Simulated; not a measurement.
## LuNi₂Si₂: geometry relaxation (part 1 of 2)

System: LuNi₂Si₂ (I4/mmm, 5 atoms in the cell).
Method: DFT HSE06, scalar-relativistic, plane waves, PAW (unnamed code).

The run did not end well. It belongs to a series of runs on one base structure; here: volume 14.314 Å³/atom. Figures and captions count atoms from 1; the log counts them from 0 in places.

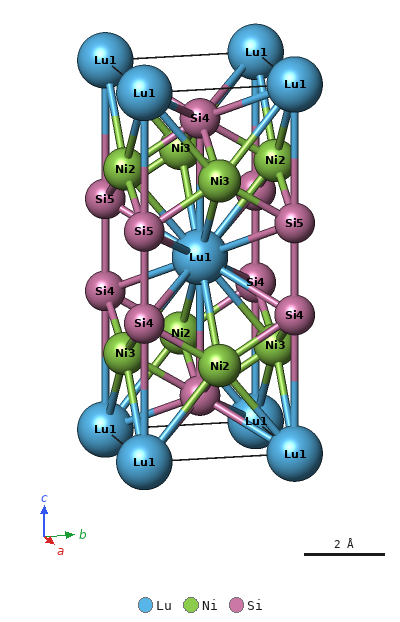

Figure 1. The structure as given in the input (ball-and-stick view of the cell 2 times as large as that of the calculation, set on its symmetry axes, seen slightly off an axis; atoms are numbered from 1 in the order of the input).

## Input
```yaml
crystal:
  lattice:
    - [-1.9445824508, 1.9445824508, 4.7317398233]
    - [1.9445824508, -1.9445824508, 4.7317398233]
    - [1.9445824508, 1.9445824508, -4.7317398233]
  atoms:
    - { symbol: Lu, position: [0.0, 0.0, 0.0] }
    - { symbol: Ni, position: [0.75, 0.25, 0.5], spin: 0.1 }
    - { symbol: Ni, position: [0.25, 0.75, 0.5], spin: 0.1 }
    - { symbol: Si, position: [0.3753714386, 0.3753714386, 0.0] }
    - { symbol: Si, position: [0.6246285614, 0.6246285614, 0.0] }
basis:
  ecutwfc: 420
  ecutrho_ratio: 4
kpoints:
  mp_grid: { grid: [8, 8, 8] }
hamiltonian:
  xc: hse06
scf:
  occupations: { method: gaussian, width: 0.05 }
output:
  forces: true
  stress: true
  eigenvalues: true
  populations: true
magnetization:
  spin_polarized: true
relax:
  f_tol: 0.01
  max_steps: 40
  cell: { stress_tol: 0.1, fix: [volume] }
```

Hardware: 4 threads of Arm Neoverse V2, 24 GiB of memory available, shared host.

Launch command:
```bash
dft run input.yaml --threads 4 --pin off --max-ram 8192MiB --backend cpu --events-out ev --progress --plain --runs-dir out
```

## Log
```
Lu: projections on atomic orbitals take those of the free atom [Kr 4d10] 4f14 5s2 5p6 5d1 6s2, of charge +0.00 (hamiltonian.pseudopotentials.projection_atoms); the dataset's partial waves leave at most 5.1e-5 of an orbital's norm unspanned inside its sphere
Engine: dft, aarch64-unknown-linux-gnu
Pseudopotentials: kind: paw
Pseudopotential: Lu, paw, valence charge 25, recommended cutoff 420 eV (normal), Lu.paw
Pseudopotential: Ni, paw, valence charge 18, recommended cutoff 420 eV (normal), Ni.paw
Pseudopotential: Si, paw, valence charge 4, recommended cutoff 420 eV (normal), Si.paw
Functional definition: HSE06
  parameter a = 0.25
  parameter omega = 0.11/bohr
  exchange = pbe_x - a*pbe_x_sr(omega) + a*exact_x_sr(omega)
  correlation = pbe_c
Crystal: 5 atoms, lattice volume = 71.570 Å³
Basis set: ecut = 420 eV, 1379 PW (Γ), exchange–correlation on 80×80×80 points (8 copies of the dense FFT grid, shifted against one another)
Bands: 42, of which v1, the nominal top of the filled ones, is band 35 counted from 1 (34 counted from 0)
Symmetry: 16 space group operations
Space group: I4/mmm (ITA 139), of the structure as read, at distance tolerance 4.2e-5 Å
Magnetic group: BNS 139.531 (UNI 1191), of the structure as read, at distance tolerance 4.2e-5 Å
k-points: 59 of 512
Non-local potential: Lu, projectors of the file, l = 0: 3, l = 1: 2, l = 2: 2, l = 3: 3
Non-local potential: Ni, projectors of the file, l = 0: 3, l = 1: 2, l = 2: 3, l = 3: 1
Non-local potential: Si, projectors of the file, l = 0: 2, l = 1: 2, l = 2: 2
PAW form: soft (Blöchl's): semilocal exchange-correlation on the pseudo side does not see the compensation charge
PAW frozen core: Lu, regenerated for the run's functional, and the local potential with it (the file was generated under x = pbe(κ = 0.804, μ = 0.2195149727645171), c = pbe(β = 0.06672455060314922))
PAW frozen core: Ni, regenerated for the run's functional, and the local potential with it (the file was generated under x = pbe(κ = 0.804, μ = 0.2195149727645171), c = pbe(β = 0.06672455060314922))
PAW frozen core: Si, regenerated for the run's functional, and the local potential with it (the file was generated under x = pbe(κ = 0.804, μ = 0.2195149727645171), c = pbe(β = 0.06672455060314922))
PAW one-centre angular grid: Lu, 590 points (default); XC on 96 Gauss nodes
PAW one-centre angular grid: Ni, 590 points (default); XC on 96 Gauss nodes
PAW one-centre angular grid: Si, 110 points (default); XC on 64 Gauss nodes
Initial density: superposition of atomic densities (chi_scale 0.1, normalization cell, long waves kept (reshape's long-wave potential 0.00 eV rms))
Starting moments: Σ|m| = 0.2 μB on 2 of 5 sites
Initial wavefunctions: pseudopotential atomic-orbital guess
Functional: x = pbe(κ = 0.804, μ = 0.2195149727645171), c = pbe(β = 0.06672455060314922), warm-up for x = pbe(κ = 0.804, μ = 0.2195149727645171) + 0.25 (exact − pbe) at short range (hse, ω = 0.20786987370883472 Å⁻¹), c = pbe(β = 0.06672455060314922); HSE06 as pw.x's `hse` composes it (authors' and Libxc's form: `xc: wpbeh`)
iter 1 solved again at ethr=5.50e-3 eV; its pass at ethr=1.00e-1 eV (dr2=3.79e0 eV) is discarded
SCF iter   1: F=—  HF=-27687.967363 eV  |F-HF|=—  |Δ(HF+E_count)|=         —  Δρ=4.56e-2 (↑4.56e-2 ↓4.30e-2)  dr2=3.67e0  dr2_m=2.21e-3  M=0.151 μB ∫|m|=0.155 μB  β_m=0.30  ethr=5.50e-3  ⟨swp⟩=3.2  Hψ=24485  notcnv=0
preconditioner: auto → Kerker (q_TF=auto, 2.712 Å⁻¹)  [metal: Δε(μ)=0.006 eV  Ē_g=10.175 eV  σ=0.050 eV  W_gap=0.06  n_scr=32 (ndim 8)  ℏωp=31.3 eV  f_vac=0.000  D(μ)=5.03/eV (n_scr^D=52)]
spin=Collinear: Kerker preconditioning applied to the charge; magnetization (m = ρ↑ − ρ↓) channel mixes plain (no charge-response kernel on spin).
SCF iter   2: F=—  HF=-27687.680393 eV  |F-HF|=—  |Δ(HF+E_count)|=   2.87e-1  Δρ=3.03e-2 (↑2.36e-2 ↓3.03e-2)  dr2=1.62e0  dr2_m=9.25e-3  M=0.093 μB ∫|m|=0.094 μB  β_m=0.30  ethr=5.32e-3  ⟨swp⟩=3.4  Hψ=11497  notcnv=0  defer=1
SCF iter   3: F=—  HF=-27687.574464 eV  |F-HF|=—  |Δ(HF+E_count)|=   1.06e-1  Δρ=1.19e-2 (↑9.65e-3 ↓1.19e-2)  dr2=2.76e-1  dr2_m=6.31e-3  M=0.071 μB ∫|m|=0.077 μB  β_m=0.30  ethr=2.35e-3  ⟨swp⟩=2.6  Hψ=10015  notcnv=0  defer=2
iter 4 solved again at ethr=2.17e-5 eV; its pass at ethr=4.00e-4 eV (dr2=1.50e-2 eV) is discarded
SCF iter   4: F=—  HF=-27687.590028 eV  |F-HF|=—  |Δ(HF+E_count)|=   1.56e-2  Δρ=5.96e-3 (↑5.96e-3 ↓2.54e-3)  dr2=1.73e-2  dr2_m=4.11e-3  M=0.065 μB ∫|m|=0.071 μB  β_m=0.30  ethr=2.17e-5  ⟨swp⟩=4.3  Hψ=23131  notcnv=0  defer=33
eigensolver tolerance schedule calibrated: the retry pair's looser diagonalisation under-reported the residual by θ = 0.13 (0.11/decade); ethr = c·dr2/N_el runs at the constant in force after the calibration composes with the one it found (an armed cap, an earlier calibration), c = 8.9e-2
SCF iter   5: F=—  HF=-27687.581002 eV  |F-HF|=—  |Δ(HF+E_count)|=   9.03e-3  Δρ=5.56e-3 (↑1.83e-3 ↓5.56e-3)  dr2=3.87e-2  dr2_m=2.96e-3  M=0.059 μB ∫|m|=0.063 μB  β_m=0.30  ethr=2.17e-5  ⟨swp⟩=4.1  Hψ=12802  notcnv=0  defer=17
SCF iter   6: F=—  HF=-27687.583494 eV  |F-HF|=—  |Δ(HF+E_count)|=   2.49e-3  Δρ=4.74e-3 (↑4.74e-3 ↓1.38e-3)  dr2=2.08e-2  dr2_m=2.03e-3  M=0.050 μB ∫|m|=0.056 μB  β_m=0.30  ethr=2.17e-5  ⟨swp⟩=4.3  Hψ=13100  notcnv=0  defer=12
SCF iter   7: F=—  HF=-27687.583893 eV  |F-HF|=—  |Δ(HF+E_count)|=   3.99e-4  Δρ=3.98e-3 (↑3.98e-3 ↓1.15e-3)  dr2=1.61e-2  dr2_m=1.44e-3  M=0.044 μB ∫|m|=0.050 μB  β_m=0.30  ethr=2.17e-5  ⟨swp⟩=2.0  Hψ=9078  notcnv=0  defer=3
SCF iter   8: F=—  HF=-27687.580939 eV  |F-HF|=—  |Δ(HF+E_count)|=   2.95e-3  Δρ=2.09e-3 (↑6.88e-4 ↓2.09e-3)  dr2=1.10e-3  dr2_m=1.19e-3  M=0.038 μB ∫|m|=0.042 μB  β_m=0.30  ethr=2.08e-5  ⟨swp⟩=2.9  Hψ=9475  notcnv=0  defer=3
Mixer restart at iter 8: flushing history
spin-set hold released at iteration 8 (site moments contracting): the magnetisation degrees of freedom join the quasi-Newton model from the next iteration; the mixer history was flushed
SCF iter   9: F=—  HF=-27687.581317 eV  |F-HF|=—  |Δ(HF+E_count)|=   3.78e-4  Δρ=1.85e-3 (↑4.53e-4 ↓1.85e-3)  dr2=1.14e-3  dr2_m=8.11e-4  M=0.034 μB ∫|m|=0.038 μB  β_m=0.58  ethr=1.43e-6  ⟨swp⟩=3.9  Hψ=10556  notcnv=0  defer=1
SCF iter  10: F=—  HF=-27687.583077 eV  |F-HF|=—  |Δ(HF+E_count)|=   1.76e-3  Δρ=3.04e-3 (↑3.04e-3 ↓2.11e-3)  dr2=1.26e-2  dr2_m=1.48e-4  M=0.016 μB ∫|m|=0.019 μB  β_m=0.41  ethr=1.43e-6  ⟨swp⟩=4.3  Hψ=16027  notcnv=0  defer=1  recentre
SCF iter  11: F=—  HF=-27687.581540 eV  |F-HF|=—  |Δ(HF+E_count)|=   1.54e-3  Δρ=1.13e-3 (↑1.13e-3 ↓3.10e-4)  dr2=8.53e-4  dr2_m=1.21e-4  M=0.015 μB ∫|m|=0.017 μB  β_m=0.71  ethr=1.43e-6  ⟨swp⟩=4.1  Hψ=13403  notcnv=0  defer=2
SCF iter  12: F=—  HF=-27687.581622 eV  |F-HF|=—  |Δ(HF+E_count)|=   8.30e-5  Δρ=7.71e-4 (↑7.71e-4 ↓4.31e-4)  dr2=7.45e-4  dr2_m=2.13e-5  M=0.007 μB ∫|m|=0.009 μB  β_m=0.66  ethr=1.10e-6  ⟨swp⟩=4.0  Hψ=11062  notcnv=0
SCF iter  13: F=—  HF=-27687.581565 eV  |F-HF|=—  |Δ(HF+E_count)|=   5.70e-5  Δρ=4.75e-4 (↑4.32e-4 ↓4.75e-4)  dr2=3.66e-4  dr2_m=6.37e-7  M=0.002 μB ∫|m|=0.002 μB  β_m=0.66  ethr=9.63e-7  ⟨swp⟩=3.6  Hψ=11593  notcnv=0
SCF iter  14: F=—  HF=-27687.581520 eV  |F-HF|=—  |Δ(HF+E_count)|=   4.53e-5  Δρ=2.24e-4 (↑1.89e-4 ↓2.24e-4)  dr2=7.84e-5  dr2_m=3.07e-7  M=0.001 μB ∫|m|=0.001 μB  β_m=0.83  ethr=4.73e-7  ⟨swp⟩=2.3  Hψ=9086  notcnv=0
SCF iter  15: F=—  HF=-27687.581514 eV  |F-HF|=—  |Δ(HF+E_count)|=   6.24e-6  Δρ=2.15e-5 (↑1.89e-5 ↓2.15e-5)  dr2=7.69e-7  dr2_m=1.45e-8  M=0.000 μB ∫|m|=0.000 μB  β_m=0.91  ethr=1.01e-7  ⟨swp⟩=3.4  Hψ=9972  notcnv=0  defer=1
SCF iter  16: F=—  HF=-27687.581514 eV  |F-HF|=—  |Δ(HF+E_count)|=   7.66e-8  Δρ=3.24e-6 (↑3.24e-6 ↓3.13e-6)  dr2=9.80e-9  dr2_m=8.41e-10  M=0.000 μB ∫|m|=0.000 μB  β_m=0.91  ethr=9.95e-10  ⟨swp⟩=4.9  Hψ=15154  notcnv=0  defer=1
SCF iter  17: F=—  HF=-27687.581514 eV  |F-HF|=—  |Δ(HF+E_count)|=   1.13e-8  Δρ=1.18e-6 (↑1.18e-6 ↓9.81e-7)  dr2=3.17e-9  dr2_m=9.55e-11  M=0.000 μB ∫|m|=0.000 μB  β_m=0.96  ethr=1.27e-11  ⟨swp⟩=4.3  Hψ=14518  notcnv=0
SCF iter  18: F=—  HF=-27687.581514 eV  |F-HF|=—  |Δ(HF+E_count)|=   2.31e-9  Δρ=1.23e-6 (↑1.23e-6 ↓1.11e-6)  dr2=2.80e-9  dr2_m=5.50e-12  M=0.000 μB ∫|m|=0.000 μB  β_m=0.91  ethr=4.10e-12  ⟨swp⟩=4.0  Hψ=11802  notcnv=0
SCF iter  19: F=-27687.581514 eV  HF=-27687.581514 eV  |F-HF|=3.27e-11  |Δ(HF+E_count)|=  1.53e-10  Δρ=1.30e-7 (↑1.30e-7 ↓1.20e-7)  dr2=4.59e-11  dr2_m=7.38e-13  M=0.000 μB ∫|m|=0.000 μB  ethr=3.62e-12  ⟨swp⟩=2.3  Hψ=9097  notcnv=0
SCF 1 converged in 19 iterations: F = -27687.581514 eV  dr2 = 4.59e-11
  greatest PAW one-centre occupation: 1.000 electrons in one spin orbital (limit 2), on the Ni atom at site 2 (counted from 0), in its partial waves of l = 1
the exchange loop starts from a state that holds at most 0.1 of the starting moments in size: the semilocal warm-up ended with an absolute magnetisation of 3.3e-6 μB, where they sum to 0.2 μB in size (2 sites). The loop is not seeded from them.
Initial density: handed on by an earlier stage of this run
Starting moments: Σ|m| = 0.2 μB on 2 of 5 sites; this step starts from the density that it was given
Initial wavefunctions: those handed on with the density
Functional: x = pbe(κ = 0.804, μ = 0.2195149727645171) + 0.25 (exact − pbe) at short range (hse, ω = 0.20786987370883472 Å⁻¹), c = pbe(β = 0.06672455060314922); HSE06 as pw.x's `hse` composes it (authors' and Libxc's form: `xc: wpbeh`)
Exchange kernel: α = 0.2500, screened, ω = 0.2079 Å⁻¹, Wigner–Seitz truncation, v(0) = 1046.9314 eV·Å³, q-mesh 8×8×8, nearest image of the exchange supercell L = 31.11 Å, pair-density grid 24×24×24, without the augmentation charges, whose exchange is taken in its separable form by FFT convolution over the k-point mesh (sized by the pseudopotential files, 32×32×20 at the most), smooth part of the exact exchange by density-matrix convolution
Frozen-core exchange: fock
iter 1 solved again at ethr=2.97e-3 eV; its pass at ethr=1.00e-1 eV (dr2=2.30e0 eV) is discarded
```

The HSE06 fixed-volume relaxation behind this (5 atoms in its input) was stopped at its time limit after 12 min of wall time on 4 threads of Arm Neoverse V2. The machine was shared with other jobs. The unnamed code was a development build.
